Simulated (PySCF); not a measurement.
Input

```
{"job": {"kind": "nmr", "xc": "PBE0", "basis": "pcSseg-1"}, "charge": 0, "multiplicity": 1}
B      0.459411     0.697317    -1.518890
S      0.384359     0.589828     0.493789
C      0.966296    -1.077302     0.831047
C     -1.375745     0.434807     0.824340
H      0.410290    -1.790178     0.206622
H      0.850262    -1.289676     1.901619
H      2.028337    -1.089318     0.553724
H     -1.794773    -0.364359     0.197359
H     -1.525595     0.238980     1.893914
H     -1.822872     1.398419     0.547962
Cl     2.246112     0.646318    -1.858549
Cl    -0.342650     2.292413    -1.868460
Cl    -0.452812    -0.739361    -2.182278
```

Run with:

```sh
OMP_NUM_THREADS=1 python probes_run.py task.json out
```

Geometry: PBE0-D3(BJ)/def2-SVP.

Computed with PBE0/pcSseg-1, SCF density, gas phase, non-relativistic (PySCF).

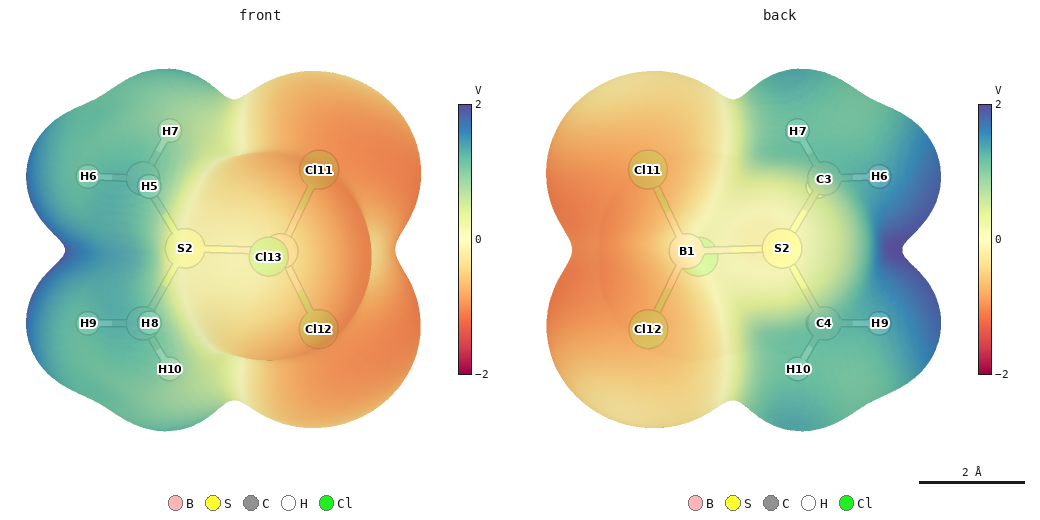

C₂H₆BCl₃S. The electrostatic potential painted on the density surface at 0.002 e/bohr³, seen from the front and from behind; red is negative and blue positive.

Where is the surface potential most negative and most positive?

Answer. The most negative region (about −1.1 V) lies over Cl11 and Cl12, the most positive (about +1.9 V) over S2, H6 and H9.

The PBE0/pcSseg-1 NMR shielding run behind this (13 atoms in its input) took 28 s on one thread of Arm Neoverse V1, with a peak memory of 1 GiB. The host was shared with other jobs.
